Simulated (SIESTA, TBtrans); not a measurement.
# Green-function transport: 1 layer of MgO(001) between ordered CoFe, Fe at both faces (100) leads (relaxed at zero bias, lead layers held), part 4 of 5

Which level of theory is enough for the transmission of 1 layer of MgO(001) between ordered CoFe, Fe at both faces (100) leads (relaxed at zero bias, lead layers held)? The current runs along the third cell vector; the first and last atoms are layers of the leads.

SIESTA 5.4.2 and TBtrans 5.4.2; PBE, numerical atomic orbitals (DZP), PseudoDojo norm-conserving files converted to PSML; other levels are named step by step (the session's first sound run).

So far. Step 3 (Bulk run of the lead): SIESTA lists orbital radii in bohr. The longest on the lead's atoms, 6.58 bohr, is 3.48 Å, so two such orbitals overlap up to 6.96 Å; the nearest atoms of layers two apart are 10.20 Å apart. The projectors of the pseudopotentials let the Hamiltonian reach a little farther than the overlap. Step 4 (The junction at zero bias, case PBE, DZP, periodic): This run is periodic; the leads' self-energies come in only at the next step.

### Step 5. Transmission at zero bias, case PBE, DZP, periodic

This step: PBE, numerical atomic orbitals (DZP), PseudoDojo norm-conserving files converted to PSML; Hamiltonian of the periodic cell between leads' self-energies (TBtrans 5.4.2).

T(E) comes from the Green function of the saved Hamiltonian with both leads attached, energy by energy.

Input file TBT.fdf:

```
TS.Voltage 0 eV
TBT.HS DEV.TSHS
%block TBT.k
  18 0 0 0.0
  0 18 0 0.0
  0 0 1 0.0
%endblock TBT.k
%block TBT.Contour.line
  from -1.02 eV to 1.02 eV
  delta 0.04 eV
  method mid-rule
%endblock TBT.Contour.line
TBT.T.Bulk true
TBT.DOS.Gf true
TBT.T.Eig 0
TBT.Elecs.Eta 0.0001 eV
%include DEV.fdf
```

Launch:

```sh
OMP_NUM_THREADS=1 mpirun -n 4 tbtrans TBT.fdf > periodic.tbt0.out
```

Log:

```text
[set-up: chosen lines alone; mixer, timer, moment and ruler lines and repeats of a warning are left out throughout]
                           *  WELCOME TO TBtrans  *
reinit: Reading from file TBT.fdf
reinit: System Label: DEV
tbt: Number of transport k-points = 164
tbt: Electronic temperature (reference)             =  300.0000 K
tbt: No applied bias
tbt:           >> Electrodes <<
tbt: >> Left
tbt:   Chemical shift                               =    0.000000 eV
tbt:   Electronic temperature                       =  300.000000 K
tbt:   Electrode self-energy imaginary Eta          =  0.1000E-03 eV
tbt: >> Right
tbt:   Chemical shift                               =    0.000000 eV
tbt:   Electronic temperature                       =  300.000000 K
tbt:   Electrode self-energy imaginary Eta          =  0.1000E-03 eV
ts:              >> TBtrans contour <<
 Left principal cell is perfect!
 Right principal cell is perfect!
Region (7): [A]-device
  [ 7 -- 13 ]
  [ 1 -- 6 ]
  [ 7 -- 10 ]
  [ 14 -- 19 ]
  [ 10 -- 13 ]
Region (3): [TRI] device region
tbt: [memory] sum of electrode and sparse: 8.813 MB
tbt: Estimated file size of DEV.TBT_UP.nc: 11.114 MB
[...]
Currents (ensure entire Fermi function window):
Left -> Right, V [V] / I [A]:  0.00000     V /  0.00000     A
Left -> Right, V [V] / P [W]:  0.00000     V /  0.00000     W
[...]
tbt: Estimated file size of DEV.TBT_DN.nc: 11.114 MB
[...]
Currents (ensure entire Fermi function window):
Left -> Right, V [V] / I [A]:  0.00000     V /  0.00000     A
Left -> Right, V [V] / P [W]:  0.00000     V /  0.00000     W
```

Run time: 11 min. Hardware: 4 MPI ranks of Arm Neoverse V1, shared host; peak memory 0.28 GiB.

This step gave:

```
transmission of spin up   : 0.3357
transmission of spin down : 0.1047
open channels, spin up    : 1.157
open channels, spin down  : 0.7736
conductance               : 0.2144 G₀
conductance per area      : 2.04e14 S/m²
```

Each spin. Table of transmission by energy, zero at the Fermi level:

```csv
energy (eV),up,down
-1.000,0.264,0.121
-0.800,0.200,0.0530
-0.600,0.237,0.0237
-0.400,0.287,0.00836
-0.200,0.290,0.0318
0.000,0.336,0.105
0.200,0.332,0.175
0.360,0.371,0.216
0.400,0.363,0.226
0.600,0.366,0.249
0.800,0.353,0.347
1.000,0.351,0.313
```

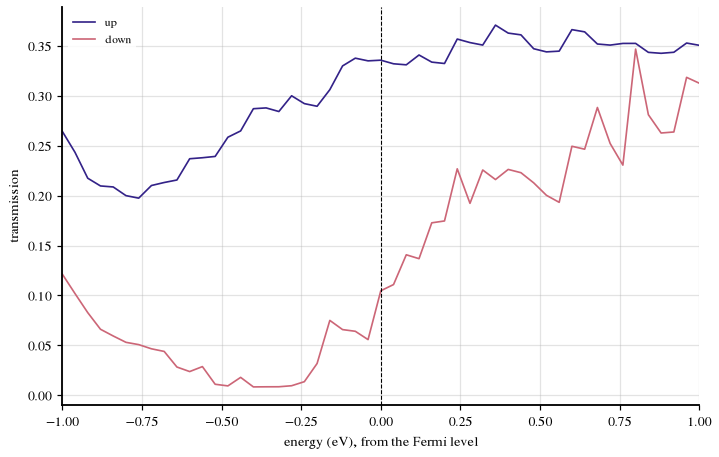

Transmission against energy.

At the mean Fermi level; k in fractions of b1, b2. Transmission by k, spin up, the first 40 of 164 rows:

```csv
k1,k2,weight,t
-0.4444,0,0.006173,0.4116
-0.3889,0,0.006173,0.09288
-0.3333,0,0.006173,0.388
-0.2778,0,0.006173,0.7016
-0.2222,0,0.006173,0.9215
-0.1667,0,0.006173,0.997
-0.1111,0,0.006173,0.9554
-0.05556,0,0.006173,0.8783
0,0,0.003086,0.8427
0.5,0,0.003086,7.50e-10
-0.4444,0.05556,0.006173,0.2836
-0.3889,0.05556,0.006173,0.1713
-0.3333,0.05556,0.006173,0.4112
-0.2778,0.05556,0.006173,0.6895
-0.2222,0.05556,0.006173,0.9026
-0.1667,0.05556,0.006173,0.9941
-0.1111,0.05556,0.006173,0.9729
-0.05556,0.05556,0.006173,0.9095
0,0.05556,0.006173,0.8783
0.05556,0.05556,0.006173,0.9095
0.1111,0.05556,0.006173,0.9729
0.1667,0.05556,0.006173,0.9941
0.2222,0.05556,0.006173,0.9026
0.2778,0.05556,0.006173,0.6895
0.3333,0.05556,0.006173,0.4112
0.3889,0.05556,0.006173,0.1713
0.4444,0.05556,0.006173,0.2836
0.5,0.05556,0.006173,0.8927
-0.4444,0.1111,0.006173,0.1658
-0.3889,0.1111,0.006173,0.0443
-0.3333,0.1111,0.006173,0.1978
-0.2778,0.1111,0.006173,0.09171
-0.2222,0.1111,0.006173,0.8881
-0.1667,0.1111,0.006173,0.9687
-0.1111,0.1111,0.006173,0.9971
-0.05556,0.1111,0.006173,0.9729
0,0.1111,0.006173,0.9554
0.05556,0.1111,0.006173,0.9729
0.1111,0.1111,0.006173,0.9971
0.1667,0.1111,0.006173,0.9687
```

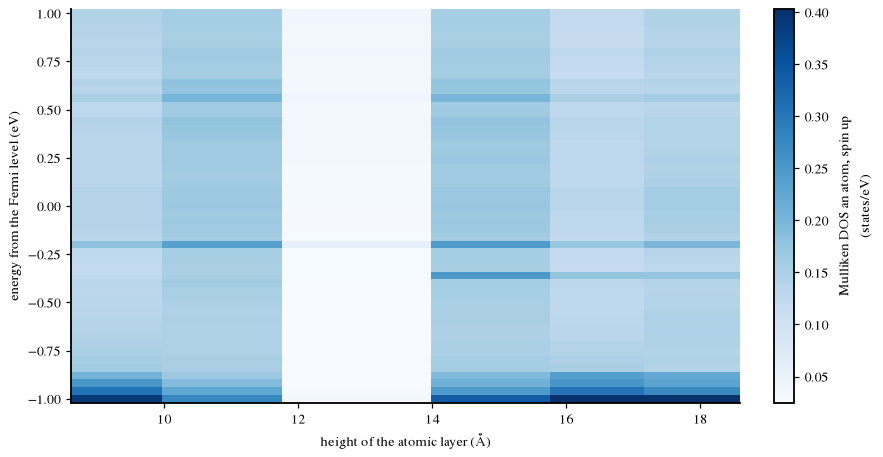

Mulliken DOS an atom, spin up over height of the atomic layer and energy from the Fermi level.

At the mean Fermi level; k in fractions of b1, b2. Transmission by k, spin down, the first 40 of 164 rows:

```csv
k1,k2,weight,t
-0.4444,0,0.006173,0.215
-0.3889,0,0.006173,0.3877
-0.3333,0,0.006173,0.02057
-0.2778,0,0.006173,5.15e-9
-0.2222,0,0.006173,8.67e-8
-0.1667,0,0.006173,0.01799
-0.1111,0,0.006173,0.01318
-0.05556,0,0.006173,0.05207
0,0,0.003086,0.03721
0.5,0,0.003086,0.06431
-0.4444,0.05556,0.006173,0.3532
-0.3889,0.05556,0.006173,0.425
-0.3333,0.05556,0.006173,0.09789
-0.2778,0.05556,0.006173,3.10e-9
-0.2222,0.05556,0.006173,5.87e-9
-0.1667,0.05556,0.006173,0.003862
-0.1111,0.05556,0.006173,0.004239
-0.05556,0.05556,0.006173,0.01918
0,0.05556,0.006173,0.05207
0.05556,0.05556,0.006173,0.01918
0.1111,0.05556,0.006173,0.004239
0.1667,0.05556,0.006173,0.003862
0.2222,0.05556,0.006173,5.87e-9
0.2778,0.05556,0.006173,3.10e-9
0.3333,0.05556,0.006173,0.09789
0.3889,0.05556,0.006173,0.425
0.4444,0.05556,0.006173,0.3532
0.5,0.05556,0.006173,0.2347
-0.4444,0.1111,0.006173,0.9518
-0.3889,0.1111,0.006173,0.7098
-0.3333,0.1111,0.006173,0.8411
-0.2778,0.1111,0.006173,6.79e-9
-0.2222,0.1111,0.006173,1.96e-9
-0.1667,0.1111,0.006173,0.002083
-0.1111,0.1111,0.006173,0.01856
-0.05556,0.1111,0.006173,0.004239
0,0.1111,0.006173,0.01318
0.05556,0.1111,0.006173,0.004239
0.1111,0.1111,0.006173,0.01856
0.1667,0.1111,0.006173,0.002083
```

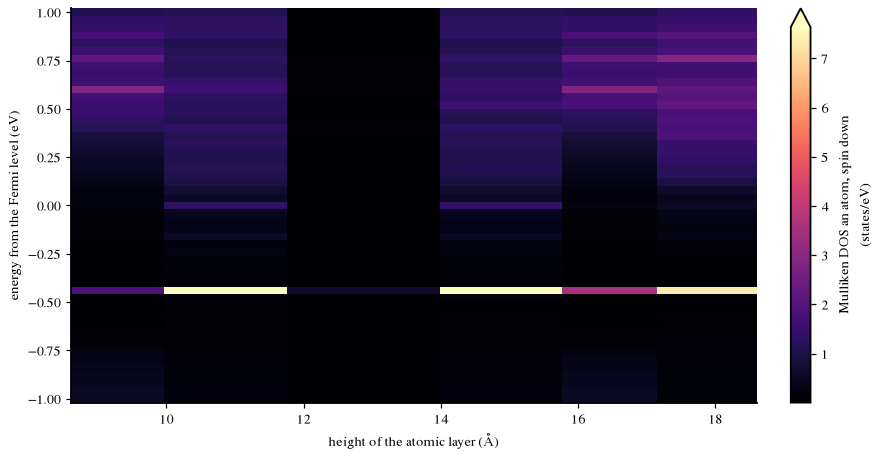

Mulliken DOS an atom, spin down over height of the atomic layer and energy from the Fermi level.

Each spin. The open channels of the lead by energy, zero at the Fermi level:

```csv
energy (eV),up,down
-1.000,1.20,0.986
-0.880,0.947,0.838
-0.760,0.916,0.838
-0.640,0.966,0.283
-0.520,0.978,0.173
-0.400,1.03,0.222
-0.280,1.11,0.213
-0.160,1.10,0.373
-0.040,1.13,0.595
0.000,1.16,0.774
0.040,1.16,0.866
0.160,1.14,1.79
0.280,1.19,2.08
0.400,1.24,2.44
0.520,1.22,2.43
0.640,1.24,2.31
0.760,1.23,2.00
0.880,1.21,2.00
1.000,1.23,1.66
```

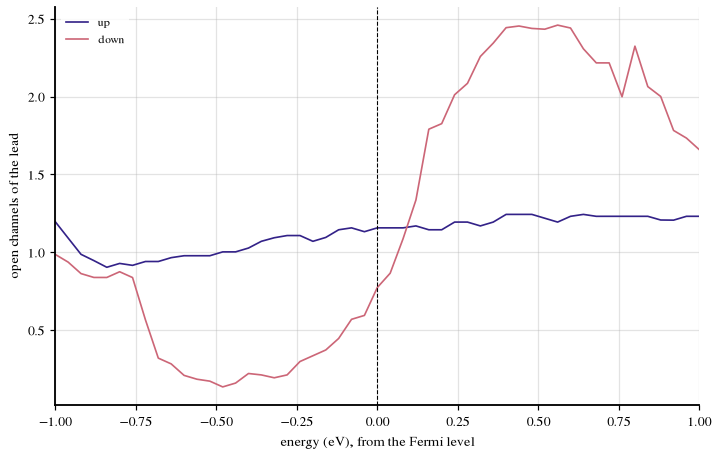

Open channels of the lead against energy.

Each spin; device region. Table of density of states by energy, zero at the Fermi level; read off at these points; values in states/eV:

```csv
energy (eV),up,down
-1.000,1.95,1.57
-0.880,1.09,1.29
-0.760,0.783,0.910
-0.640,0.766,0.330
-0.520,0.759,0.214
-0.400,0.784,0.288
-0.360,0.936,0.390
-0.280,0.752,0.314
-0.200,1.15,0.654
-0.160,0.779,1.56
-0.040,0.819,1.52
0.000,0.838,3.79
0.040,0.836,1.87
0.160,0.793,4.27
0.280,0.810,4.92
0.400,0.831,6.82
0.440,0.841,6.52
0.520,0.790,8.44
0.560,0.954,8.17
0.640,0.852,8.23
0.760,0.804,10.2
0.880,0.779,8.30
1.000,0.806,5.87
```

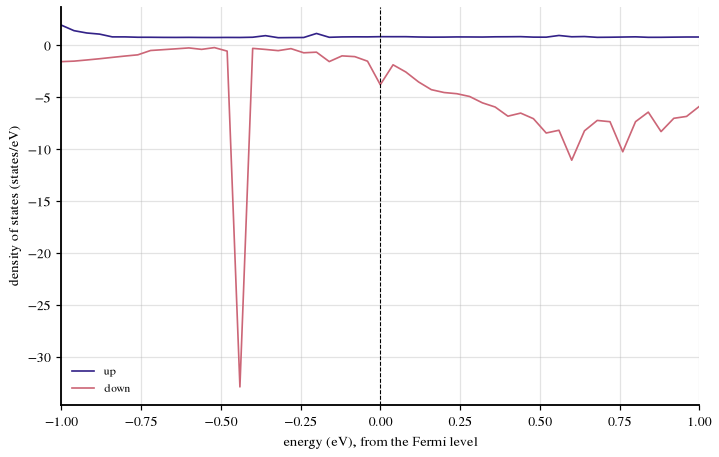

Density of states against energy. Down spins are drawn negative.

The conductance is 0.214 G0. By hand: With G0 = 2e²/h = 77.48 µS, G = 0.214 × 77.48 µS = 16.6 µS, a resistance of 60.2 kΩ a cell. Per area that is a resistance of 0.00491 Ω µm².

### Step 6. Self-consistent junction, 0 V, case basis SZP

This step: PBE, numerical atomic orbitals (SZP), PseudoDojo norm-conserving files converted to PSML; periodic run of the junction (SIESTA 5.4.2).

Changed here: basis SZP. A smaller basis is cheaper as a rule and a larger one more complete; the conductance shows what that is worth. The electrode was run again at this level first.

Input file DEV.fdf:

```
SystemLabel DEV
NumberOfAtoms 19
NumberOfSpecies 4
%block ChemicalSpeciesLabel
  1 27 Co
  2 26 Fe
  3 8 O
  4 12 Mg
%endblock ChemicalSpeciesLabel
LatticeConstant 1.0 Ang
%block LatticeVectors
  2.857000 0.000000 0.000000
  0.000000 2.857000 0.000000
  0.000000 0.000000 27.156000
%endblock LatticeVectors
AtomicCoordinatesFormat Ang
%block AtomicCoordinatesAndAtomicSpecies
  0.000000 0.000000 0.714250 1
  1.428500 1.428500 2.142750 2
  0.000000 0.000000 3.571250 1
  1.428500 1.428500 4.999750 2
  0.000000 0.000000 6.428250 1
  1.428500 1.428500 7.856750 2
  0.000000 -0.000000 9.290051 1
  1.428500 1.428500 10.640896 2
  1.428500 1.428500 12.856390 3
  0.000000 0.000000 12.893400 4
  1.428500 1.428500 15.095254 2
  0.000000 0.000000 16.433806 1
  1.428500 1.428500 17.878551 2
  0.000000 0.000000 19.299250 1
  1.428500 1.428500 20.727750 2
  0.000000 0.000000 22.156250 1
  1.428500 1.428500 23.584750 2
  0.000000 0.000000 25.013250 1
  1.428500 1.428500 26.441750 2
%endblock AtomicCoordinatesAndAtomicSpecies
%block DM.InitSpin
  1 1.80
  2 2.60
  3 1.80
  4 2.60
  5 1.80
  6 2.60
  7 1.80
  8 2.60
  11 2.60
  12 1.80
  13 2.60
  14 1.80
  15 2.60
  16 1.80
  17 2.60
  18 1.80
  19 2.60
%endblock DM.InitSpin
XC.Functional GGA
XC.Authors PBE
PAO.BasisSize SZP
PAO.EnergyShift 0.01 Ry
PAO.SplitNorm 0.15
Mesh.Cutoff 300 Ry
ElectronicTemperature 300 K
Spin polarized
MaxSCFIterations 200
SCF.MustConverge true
SCF.DM.Tolerance 0.0001
SCF.H.Tolerance 0.001 eV
SCF.Mixer.Method Pulay
SCF.Mixer.Weight 0.05
SCF.Mixer.History 10
WriteMullikenPop 1
%block kgrid.MonkhorstPack
  10 0 0 0.0
  0 10 0 0.0
  0 0 2 0.0
%endblock kgrid.MonkhorstPack
%block TS.Elecs
  Left
  Right
%endblock TS.Elecs
%block TS.Elec.Left
  HS ELEC.TSHS
  DM-init bulk
  chemical-potential Left
  semi-inf-direction -A3
  electrode-position 1
  bulk true
  Eta 0.0001 eV
  Out-of-core true
  tbt.Out-of-core false
%endblock TS.Elec.Left
%block TS.Elec.Right
  HS ELEC.TSHS
  DM-init bulk
  chemical-potential Right
  semi-inf-direction +A3
  electrode-position end -1
  bulk true
  Eta 0.0001 eV
  Out-of-core true
  tbt.Out-of-core false
%endblock TS.Elec.Right
%block TS.ChemPots
  Left
  Right
%endblock TS.ChemPots
%block TS.ChemPot.Left
  mu V/2
  contour.eq
    begin
      C-Left
      T-Left
    end
%endblock TS.ChemPot.Left
%block TS.Contour.C-Left
  part circle
  from -120.0 eV + V/2 to -10 kT + V/2
  points 40
  method g-legendre
%endblock TS.Contour.C-Left
%block TS.Contour.T-Left
  part tail
  from prev to inf
  points 10
  method g-fermi
%endblock TS.Contour.T-Left
%block TS.ChemPot.Right
  mu -V/2
  contour.eq
    begin
      C-Right
      T-Right
    end
%endblock TS.ChemPot.Right
%block TS.Contour.C-Right
  part circle
  from -120.0 eV - V/2 to -10 kT - V/2
  points 40
  method g-legendre
%endblock TS.Contour.C-Right
%block TS.Contour.T-Right
  part tail
  from prev to inf
  points 10
  method g-fermi
%endblock TS.Contour.T-Right
TS.Elecs.Neglect.Principal true
TS.Contours.Eq.Pole 2.5 eV
%block TS.Contours.nEq
  neq
%endblock TS.Contours.nEq
%block TS.Contour.nEq.neq
  part line
  from -|V|/2 - 5 kT to |V|/2 + 5 kT
  delta 0.02 eV
  method mid-rule
%endblock TS.Contour.nEq.neq
Diag.ParallelOverK true
SaveElectrostaticPotential true
DM.UseSaveDM true
SolutionMethod diagon
TS.HS.Save true
```

Launch:

```sh
OMP_NUM_THREADS=1 mpirun -n 4 siesta DEV.fdf > szp.scf0.out
```

Log:

```text
[...]
initatomlists: Number of atoms, orbitals, and projectors:     19   238   327
siesta: k-grid: Number of k-points = 116
Attempting to read DM from file... Failed...
InitMesh: MESH = 30 x 30 x 288 = 259200
[...]
iscf     Eharris(eV)        E_KS(eV)     FreeEng(eV)     dDmax    Ef(eV) dHmax(eV)
[...]
scf:   32   -66050.259144   -66050.259134   -66050.284306  0.000048 -3.226432  0.002875
   scf:   33   -66050.259140   -66050.259137   -66050.284307  0.000015 -3.226433  0.001642
   scf:   34   -66050.259150   -66050.259144   -66050.284307  0.000034 -3.226375  0.001652
   scf:   35   -66050.259153   -66050.259148   -66050.284307  0.000023 -3.226361  0.000954
[...]
SCF Convergence by DM+H criterion
max |DM_out - DM_in|         :     0.0000225369
max |H_out - H_in|      (eV) :     0.0009535636
SCF cycle converged after 35 iterations
siesta:         Total =  -66050.259148
siesta:         Fermi =      -3.226361
Job completed
```

It took 2.9 min on 4 MPI ranks; peak memory 0.94 GiB.

This step gave:

* free energy: -66050.2843 eV
* Fermi energy: -3.226 eV
* orbitals: 238

Mulliken moment by atom:

```csv
atom,Mulliken moment (μB)
Co1,1.78
Fe2,2.95
Co3,1.78
Fe4,2.95
Co5,1.77
Fe6,2.92
Co7,1.76
Fe8,3.06
O9,0.07
Mg10,-0.13
Fe11,3.05
Co12,1.77
Fe13,2.92
Co14,1.78
Fe15,2.95
Co16,1.78
Fe17,2.95
Co18,1.78
Fe19,2.95
```

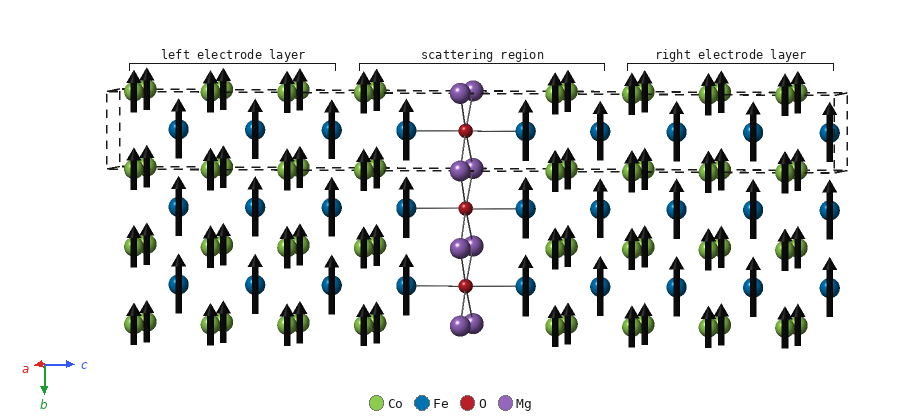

Mulliken moment as arrows, the longest 3.06 μB. Up and down stand for the sign. Arrows give size and sign along the axis of quantisation, drawn up and down the page. 1×3×1 cells are drawn. Some periodic images of atoms are drawn too.

The largest force on an atom between the electrode layers is 0.41 eV/Å.

(Part 4 of 5 ends here.)

[Logs are printed without paths, hosts, clocks, repeated set-up lines and the standing remarks that a program may print on its own settings, such as how far it seeks lower states.]

[Hosts, paths, dates, database ids (printed as entryN), source tags and the programs' standing remarks are cut or masked in the printed files.]

[The hand estimate by Mott's formula is printed only where it lies within 25 % of the full integral.]
